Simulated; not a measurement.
**C₃H₈P: geometry relaxation**

The run: geometry relaxation of C₃H₈P, multiplicity 2. Method and program: wB97X-V/def2-SVP, UKS.

Figures and captions count atoms from 1; the log counts them from 0 in places.

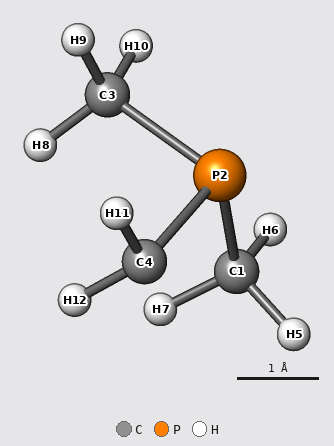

The starting structure (ball-and-stick view, seen at a tilt; atoms are numbered from 1 in the order of the input). Bond lengths as drawn: C–H 1.09 Å and C–P 1.84 Å.

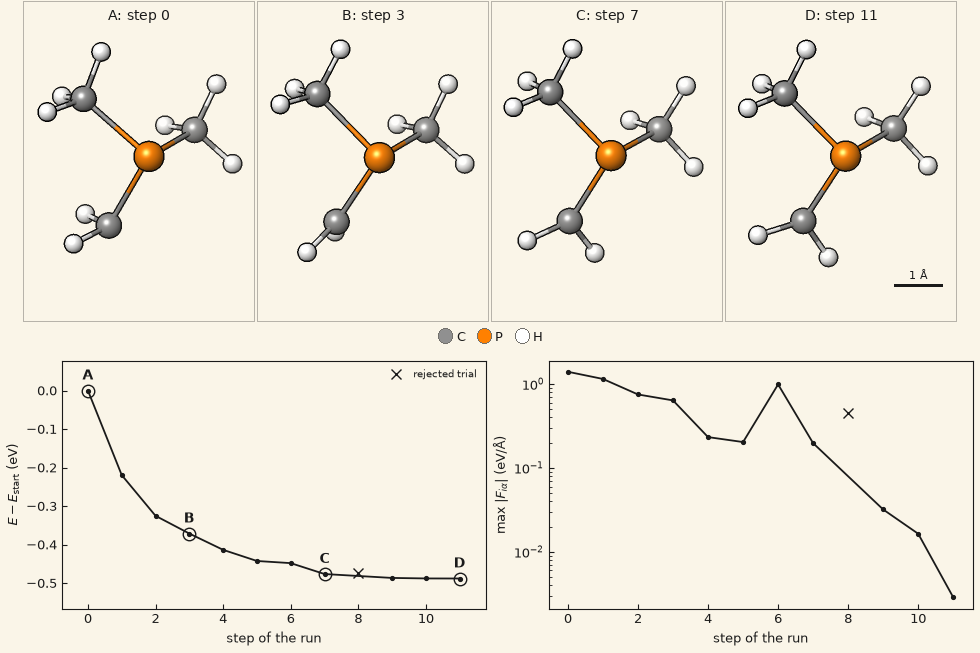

Frames of the relaxation (ball-and-stick view, seen at a tilt) above the curves, on which the letters mark them (the first geometry is step 0 here and step 1 in the log).

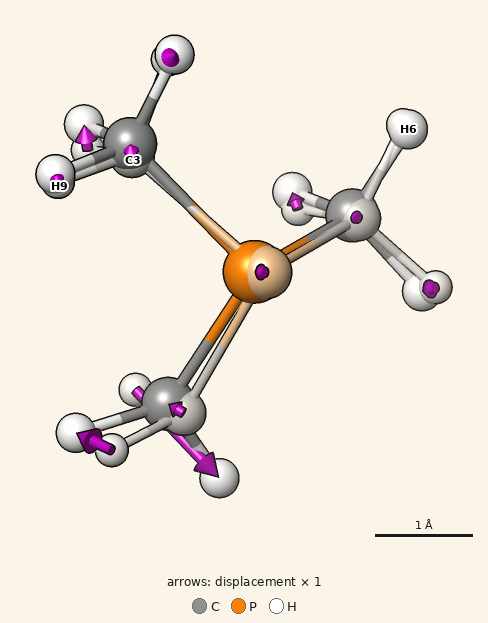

Start (faint) and end (solid) with the displacements as pink arrows, at true length (ball-and-stick view, seen at a tilt). The two geometries are laid on each other by the best rigid fit. After 11 geometry steps the energy has fallen by 0.488 eV. Largest force component: 1.4 eV/Å at the start, 0.0029 eV/Å at the end. The line search rejected the trial step at point 8 (counted from 0) and went back. The largest move after the best rigid fit is that of H12, 1.30 Å. Largest moves by element: H 1.30 Å, C 0.19 Å, P 0.16 Å. Among the contacts that change: P2–C4 1.839 → 1.768 Å, C1–P2 1.839 → 1.850 Å, C1–H5 1.092 → 1.102 Å. Among the angles that change: P2–C4–H11 109.5° → 119.8°, P2–C4–H12 112.3° → 119.8°, H11–C4–H12 108.9° → 116.3°. (Atoms are counted from 1 in the order of the input.)

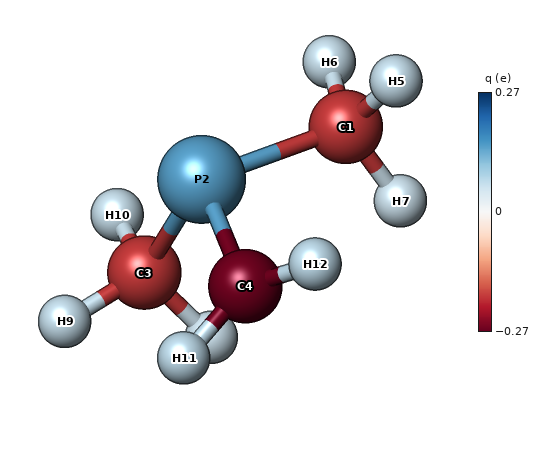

Mulliken charges, as the colour of each atom (ball-and-stick view, seen at an oblique angle; atoms are numbered from 1 in the order of the input). By element: C −0.26 to −0.19, P +0.15 and H +0.06 to +0.07 e.

The input that produced these results follows, with the program's output.

## Input
```yaml
crystal:
  periodic: [false, false, false]
  atoms:
    - {symbol: C, position_ang: [-0.507790, 1.424650, -0.580040]}
    - {symbol: P, position_ang: [0.643680, -0.007310, -0.657580]}
    - {symbol: C, position_ang: [1.189840, -0.047290, 1.098130]}
    - {symbol: C, position_ang: [-0.581430, -1.378500, -0.620880]}
    - {symbol: H, position_ang: [-1.049120, 1.509250, -1.524840]}
    - {symbol: H, position_ang: [0.063540, 2.345260, -0.442500]}
    - {symbol: H, position_ang: [-1.231580, 1.332100, 0.235540]}
    - {symbol: H, position_ang: [0.346870, -0.034330, 1.795870]}
    - {symbol: H, position_ang: [1.781570, -0.947920, 1.275770]}
    - {symbol: H, position_ang: [1.829630, 0.814300, 1.301040]}
    - {symbol: H, position_ang: [-0.059240, -2.331710, -0.513300]}
    - {symbol: H, position_ang: [-1.298440, -1.273200, 0.199130]}
basis:
  gaussian: {orbitals: def2-SVP}
total_charge: 0
magnetization: {spin_polarized: true, initial_magnetization: 1}
hamiltonian: {xc: {name: wB97X-V}}
relax: {}
```

Launch command:
```bash
dft run in.yaml --threads 1 --pin off --max-ram 3480MiB --events-out events.jsonl --progress --plain --runs-dir runs
```

## What the program printed
```
The last accepted step is kept in runs//last_step.txt (removed where the run ends without a failure and the disk answers)
Functional definition: wB97X-V
  name "wB97X-V"
  parameter omega = 0.3/bohr
  parameter cx = 0.167
  parameter cx1 = 0.603
  parameter cx2 = 1.194
  parameter css0 = 0.556
  parameter css1 = -0.257
  parameter cos0 = 1.219
  parameter cos1 = -1.850
  parameter b = 6.0
  parameter c = 0.01
  exchange = spin_sum(e_x_unif_sr(omega)*poly(b97_u_x, 1 - cx, cx1, cx2)) + cx*exact_x_sr(omega) + exact_x_lr(omega)
  correlation = spin_sum(e_c_pw_same_spin*poly(b97_u_same, css0, css1))
      + integral(e_c_pw_opposite_spin*poly(b97_u_opposite, cos0, cos1)) + vv10(b, c)
1112 factors; integrals over basis functions are off by at most 3.3e-4 eV
369 factors; integrals over basis functions are off by at most 3.9e-7 eV
mean field evaluation 1: about -12516.3361 eV, gradient 2.7e1 eV
mean field evaluation 2: about -12518.3743 eV, gradient 2.0e1 eV
mean field evaluation 4: about -12520.5930 eV, gradient 1.6e0 eV
mean field evaluation 8: about -12520.7211 eV, gradient 1.7e-1 eV
mean field evaluation 16: about -12520.7226 eV, gradient 5.8e-4 eV
mean field -12520.72262779 eV, -460.1280697207 hartree, gradient 6.8e-5 eV, S^2 0.753662; 0 other end points of the search recorded, 0 dependent functions left out
the calculation of the forces begins
reference -12520.72262624 eV, -460.1280696636 hartree; 21, 20 occupied and 79, 80 virtual orbitals, 1112 factors
relax step   1: F+E_penalty+E_count = -12520.72262779 eV  Δ(F+E_penalty+E_count) = +0.000e0 eV  max|allowed force component| = 1.400e0 eV/Å  Δτ_max = 0.0000 Å  (32 SCF iters, accepted)
these checks for a lower state are left out or cut short: starts, cluster_reference, orbital_swaps, neighbouring_geometries, increment
1112 factors; integrals over basis functions are off by at most 4.1e-4 eV
369 factors; integrals over basis functions are off by at most 3.8e-7 eV
mean field -12520.94214922 eV, -460.1361369846 hartree, gradient 2.3e-5 eV, S^2 0.754514; 0 other end points of the search recorded, 0 dependent functions left out
[... from here on the field's lines of each further geometry are left out, up to the last ...]
relax step   2: F+E_penalty+E_count = -12520.94214922 eV  Δ(F+E_penalty+E_count) = -2.195e-1 eV  max|allowed force component| = 1.150e0 eV/Å  Δτ_max = 0.1934 Å  (34 SCF iters, accepted)
relax step   3: F+E_penalty+E_count = -12521.04785700 eV  Δ(F+E_penalty+E_count) = -1.057e-1 eV  max|allowed force component| = 7.512e-1 eV/Å  Δτ_max = 0.1471 Å  (36 SCF iters, accepted)
relax step   4: F+E_penalty+E_count = -12521.09392818 eV  Δ(F+E_penalty+E_count) = -4.607e-2 eV  max|allowed force component| = 6.379e-1 eV/Å  Δτ_max = 0.2000 Å  (36 SCF iters, accepted)
relax step   5: F+E_penalty+E_count = -12521.13622552 eV  Δ(F+E_penalty+E_count) = -4.230e-2 eV  max|allowed force component| = 2.331e-1 eV/Å  Δτ_max = 0.2000 Å  (35 SCF iters, accepted)
relax step   6: F+E_penalty+E_count = -12521.16513294 eV  Δ(F+E_penalty+E_count) = -2.891e-2 eV  max|allowed force component| = 2.034e-1 eV/Å  Δτ_max = 0.2000 Å  (35 SCF iters, accepted)
relax step   7: F+E_penalty+E_count = -12521.17071466 eV  Δ(F+E_penalty+E_count) = -5.582e-3 eV  max|allowed force component| = 9.898e-1 eV/Å  Δτ_max = 0.1938 Å  (36 SCF iters, accepted)
relax step   8: F+E_penalty+E_count = -12521.19901382 eV  Δ(F+E_penalty+E_count) = -2.830e-2 eV  max|allowed force component| = 1.974e-1 eV/Å  Δτ_max = 0.1999 Å  (35 SCF iters, accepted)
relax step   9: F+E_penalty+E_count = -12521.19586034 eV  Δ(F+E_penalty+E_count) = +3.153e-3 eV  max|allowed force component| = 4.509e-1 eV/Å  Δτ_max = 0.1658 Å  (33 SCF iters, rejected (line search))
relax step  10: F+E_penalty+E_count = -12521.20914969 eV  Δ(F+E_penalty+E_count) = -1.014e-2 eV  max|allowed force component| = 3.196e-2 eV/Å  Δτ_max = 0.0829 Å  (29 SCF iters, accepted)
relax step  11: F+E_penalty+E_count = -12521.21047880 eV  Δ(F+E_penalty+E_count) = -1.329e-3 eV  max|allowed force component| = 1.642e-2 eV/Å  Δτ_max = 0.0481 Å  (30 SCF iters, accepted)
the calculation of the forces begins
reference -12521.21064910 eV, -460.1460041731 hartree; 21, 20 occupied and 79, 80 virtual orbitals, 1112 factors
relax step  12: F+E_penalty+E_count = -12521.21065073 eV  Δ(F+E_penalty+E_count) = -1.719e-4 eV  max|allowed force component| = 2.871e-3 eV/Å  Δτ_max = 0.0178 Å  (30 SCF iters, accepted)
1112 factors; integrals over basis functions are off by at most 5.1e-4 eV
369 factors; integrals over basis functions are off by at most 3.8e-7 eV
mean field evaluation 96: about -12517.0219 eV, gradient 2.8e1 eV
mean field -12521.21065073 eV, -460.1460042328 hartree, gradient 5.0e-6 eV, S^2 0.757557; 1 other end points of the search recorded, 0 dependent functions left out
the calculation of the forces begins
reference -12521.21064910 eV, -460.1460041731 hartree; 21, 20 occupied and 79, 80 virtual orbitals, 1112 factors
Total energy: -12521.21064910 eV, -460.1460041731 hartree
Atom 0 at    -0.574295     1.431178    -0.472074 Å, force    -0.000634     0.002609     0.001041 eV/Å
Atom 1 at     0.544818    -0.039798    -0.542422 Å, force     0.000087    -0.002871    -0.002398 eV/Å
Atom 2 at     1.326022    -0.005732     1.134030 Å, force     0.000837     0.001441     0.002204 eV/Å
Atom 3 at    -0.579968    -1.399896    -0.430345 Å, force    -0.000617     0.000547     0.000820 eV/Å
Atom 4 at    -1.220971     1.437671    -1.364347 Å, force    -0.000774    -0.000800     0.000354 eV/Å
Atom 5 at     0.029813     2.352727    -0.489721 Å, force     0.000482    -0.000150    -0.000207 eV/Å
Atom 6 at    -1.208257     1.427958     0.429670 Å, force     0.000447     0.000454     0.000336 eV/Å
Atom 7 at     0.578263     0.085436     1.938763 Å, force    -0.000149    -0.000608     0.000013 eV/Å
Atom 8 at     1.902336    -0.932880     1.284467 Å, force    -0.000509    -0.000776    -0.000792 eV/Å
Atom 9 at     2.030433     0.839753     1.193237 Å, force    -0.000516     0.000261    -0.000425 eV/Å
Atom 10 at    -0.231514    -2.364957    -0.043330 Å, force    -0.000107     0.000811     0.000521 eV/Å
Atom 11 at    -1.469151    -1.426160    -1.071589 Å, force     0.001454    -0.000918    -0.001465 eV/Å
Dipole moment:    -0.058843     0.103716     0.161791 e Å
```

## Trajectory as extended XYZ (Å, eV, eV/Å), 9 of the 12 frames kept, from step=1 to step=12
```
12
Properties=species:S:1:pos:R:3:forces:R:3 step=1 energy=-12520.72263
C    -0.5078    1.4246   -0.5800    0.1096  -0.0659   0.0201
P     0.6437   -0.0073   -0.6576   -0.2201  -0.0119  -1.0112
C     1.1898   -0.0473    1.0981   -0.1525  -0.2475   0.0635
C    -0.5814   -1.3785   -0.6209    1.3068   0.4807   1.4000
H    -1.0491    1.5092   -1.5248   -0.1660   0.0170  -0.2884
H     0.0635    2.3453   -0.4425    0.1685   0.3185   0.0539
H    -1.2316    1.3321    0.2355   -0.2345  -0.0166   0.2481
H     0.3469   -0.0343    1.7959   -0.2336   0.0109   0.2486
H     1.7816   -0.9479    1.2758    0.2024  -0.2742   0.0912
H     1.8296    0.8143    1.3010    0.2001   0.3085  -0.0046
H    -0.0592   -2.3317   -0.5133   -0.1123  -0.5540  -0.5632
H    -1.2984   -1.2732    0.1991   -0.8685   0.0345  -0.2579
12
Properties=species:S:1:pos:R:3:forces:R:3 step=2 energy=-12520.94215
C    -0.5046    1.4424   -0.5780   -0.0909  -0.0547   0.0195
P     0.6734    0.0242   -0.6654   -0.5048  -0.7656  -0.0256
C     1.2118   -0.0386    1.1024    0.2729   0.2624   0.1823
C    -0.4913   -1.3873   -0.5090   -0.7319  -0.3146   0.8558
H    -1.0594    1.5125   -1.5246   -0.0379   0.0124  -0.0735
H     0.0530    2.3813   -0.4468    0.0666   0.0603   0.0113
H    -1.2266    1.3387    0.2479   -0.0360   0.0008   0.0528
H     0.3660   -0.0322    1.8083   -0.0510   0.0018  -0.0068
H     1.8186   -0.9380    1.2806    0.0349  -0.0589  -0.0194
H     1.8464    0.8376    1.3001    0.1064   0.0904   0.1243
H    -0.0970   -2.4355   -0.5500   -0.1781   0.7308  -0.1700
H    -1.4629   -1.2999    0.1009    1.1496   0.0349  -0.9505
12
Properties=species:S:1:pos:R:3:forces:R:3 step=4 energy=-12521.09393
C    -0.5204    1.3961   -0.5386    0.0643  -0.1673  -0.0792
P     0.6191   -0.0693   -0.6110    0.2180   0.4217   0.2592
C     1.2697    0.0108    1.1472    0.0723  -0.0150  -0.2122
C    -0.5194   -1.4186   -0.4822   -0.6379  -0.4833   0.1672
H    -1.0706    1.4879   -1.4885    0.0048  -0.0027  -0.0141
H     0.0914    2.3037   -0.4143   -0.0349   0.0432   0.0165
H    -1.2475    1.3317    0.2882    0.0206  -0.0001   0.0386
H     0.4598    0.0511    1.8941   -0.0177   0.0434  -0.0403
H     1.9037   -0.8636    1.3616    0.0150  -0.0166  -0.0431
H     1.8957    0.9138    1.2266    0.0302   0.0258   0.0909
H    -0.1650   -2.4568   -0.5980   -0.0816   0.2243   0.0392
H    -1.5888   -1.2815   -0.2188    0.3469  -0.0735  -0.2226
12
Properties=species:S:1:pos:R:3:forces:R:3 step=5 energy=-12521.13623
C    -0.5384    1.3910   -0.5350    0.0226   0.0355   0.0245
P     0.6155   -0.0539   -0.5836   -0.1174  -0.0478   0.0704
C     1.3095    0.0064    1.1457    0.0081   0.0531   0.0197
C    -0.5452   -1.4065   -0.4583   -0.1146  -0.0672   0.0715
H    -1.0541    1.4729   -1.5063   -0.0133  -0.0058   0.0448
H     0.0411    2.3168   -0.3861   -0.0012   0.0058  -0.0164
H    -1.2896    1.3120    0.2705    0.0271  -0.0118  -0.0239
H     0.5157    0.0347    1.9121    0.0345  -0.0202  -0.0407
H     1.9511   -0.8727    1.3202   -0.0411  -0.0002  -0.0109
H     1.9391    0.9058    1.2501    0.0184   0.0009  -0.0260
H    -0.1790   -2.4429   -0.4517   -0.0562   0.0918   0.0123
H    -1.6381   -1.2583   -0.4113    0.2331  -0.0342  -0.1253
12
Properties=species:S:1:pos:R:3:forces:R:3 step=7 energy=-12521.17072
C    -0.5612    1.4017   -0.4950    0.0134   0.0664   0.0157
P     0.5800   -0.0506   -0.5537   -0.0811  -0.0094   0.0968
C     1.3256    0.0135    1.1466    0.0314   0.0414  -0.0017
C    -0.5537   -1.4100   -0.4148   -0.8852   0.0494  -0.4191
H    -1.1582    1.4344   -1.4214    0.0026  -0.0056   0.0280
H     0.0318    2.3307   -0.4475   -0.0216  -0.0267  -0.0076
H    -1.2408    1.3664    0.3738    0.0177  -0.0054  -0.0296
H     0.5519    0.1363    1.9236    0.0368  -0.0108  -0.0232
H     1.8796   -0.9198    1.3392   -0.0030   0.0193  -0.0111
H     2.0406    0.8522    1.2061   -0.0219  -0.0389  -0.0084
H    -0.1563   -2.4265   -0.2923   -0.0789   0.0299   0.0534
H    -1.6118   -1.3229   -0.7983    0.9898  -0.1097   0.3070
12
Properties=species:S:1:pos:R:3:forces:R:3 step=8 energy=-12521.19901
C    -0.5745    1.4089   -0.4803   -0.0799   0.0340  -0.0558
P     0.5588   -0.0462   -0.5279    0.1625  -0.0055   0.1974
C     1.3421    0.0083    1.1581    0.0105  -0.0271  -0.1264
C    -0.5755   -1.3993   -0.4347   -0.1553   0.0212  -0.0285
H    -1.1720    1.3941   -1.4068   -0.0536   0.0641   0.0390
H    -0.0042    2.3529   -0.4670    0.0420  -0.0759  -0.0065
H    -1.2518    1.3834    0.3891   -0.0056   0.0019  -0.0085
H     0.6107    0.1183    1.9769   -0.0238  -0.0081  -0.0812
H     1.9122   -0.9228    1.3110    0.0032   0.0155   0.0229
H     2.0569    0.8482    1.1910   -0.0244  -0.0335   0.0113
H    -0.2481   -2.4103   -0.1639    0.0635   0.0520   0.0216
H    -1.5272   -1.3300   -0.9792    0.0607  -0.0386   0.0146
12
Properties=species:S:1:pos:R:3:forces:R:3 step=9 energy=-12521.19586 accepted=F
C    -0.5854    1.4222   -0.4758    0.2526   0.0434   0.1399
P     0.5533   -0.0363   -0.5308   -0.3402  -0.1810  -0.2950
C     1.3416   -0.0095    1.1338   -0.1373   0.0807   0.3223
C    -0.6060   -1.3798   -0.4207    0.4509   0.0138   0.0835
H    -1.2424    1.4196   -1.3568    0.0171  -0.0368  -0.1173
H     0.0312    2.3342   -0.5086   -0.1085   0.1138   0.0221
H    -1.2155    1.4221    0.4275    0.0305   0.0376   0.0537
H     0.5851    0.0718    1.9360    0.1033  -0.0026  -0.0330
H     1.9289   -0.9276    1.2955   -0.0347  -0.0411  -0.0788
H     2.0400    0.8401    1.2110   -0.0338   0.0166  -0.0554
H    -0.2465   -2.3436   -0.0370   -0.1116  -0.0281  -0.0153
H    -1.4569   -1.4076   -1.1078   -0.0882  -0.0164  -0.0267
12
Properties=species:S:1:pos:R:3:forces:R:3 step=11 energy=-12521.21048
C    -0.5733    1.4286   -0.4733    0.0008  -0.0014  -0.0009
P     0.5467   -0.0419   -0.5433   -0.0062   0.0075   0.0164
C     1.3273   -0.0039    1.1340   -0.0006  -0.0016  -0.0011
C    -0.5811   -1.3996   -0.4274    0.0014  -0.0081  -0.0076
H    -1.2128    1.4394   -1.3706   -0.0034   0.0026  -0.0028
H     0.0304    2.3505   -0.4809   -0.0002  -0.0005  -0.0016
H    -1.2148    1.4197    0.4231    0.0047   0.0022   0.0015
H     0.5789    0.0864    1.9383    0.0003   0.0013  -0.0037
H     1.9053   -0.9297    1.2863    0.0023  -0.0021  -0.0011
H     2.0298    0.8433    1.1925   -0.0013  -0.0024  -0.0018
H    -0.2310   -2.3694   -0.0541    0.0012   0.0026   0.0058
H    -1.4779   -1.4181   -1.0583    0.0010  -0.0002  -0.0031
12
Properties=species:S:1:pos:R:3:forces:R:3 step=12 energy=-12521.21065
C    -0.5743    1.4312   -0.4721   -0.0006   0.0026   0.0010
P     0.5448   -0.0398   -0.5424    0.0001  -0.0029  -0.0024
C     1.3260   -0.0057    1.1340    0.0008   0.0014   0.0022
C    -0.5800   -1.3999   -0.4303   -0.0006   0.0005   0.0008
H    -1.2210    1.4377   -1.3643   -0.0008  -0.0008   0.0004
H     0.0298    2.3527   -0.4897    0.0005  -0.0001  -0.0002
H    -1.2083    1.4280    0.4297    0.0004   0.0005   0.0003
H     0.5783    0.0854    1.9388   -0.0001  -0.0006   0.0000
H     1.9023   -0.9329    1.2845   -0.0005  -0.0008  -0.0008
H     2.0304    0.8398    1.1932   -0.0005   0.0003  -0.0004
H    -0.2315   -2.3650   -0.0433   -0.0001   0.0008   0.0005
H    -1.4692   -1.4262   -1.0716    0.0015  -0.0009  -0.0015
```

## Summary

```csv
quantity,value
outcome,converged
total energy,−460.146004 hartree
basis functions,100
largest force,0.004 eV/Å
⟨S²⟩,0.758
SCF solution under orbital rotations,stable
dipole moment,0.97 D
hardware,"1 thread of Arm Neoverse V1, 24 GiB of memory available, shared host"
wall time,4.4 min
peak memory,0.44 GiB
```
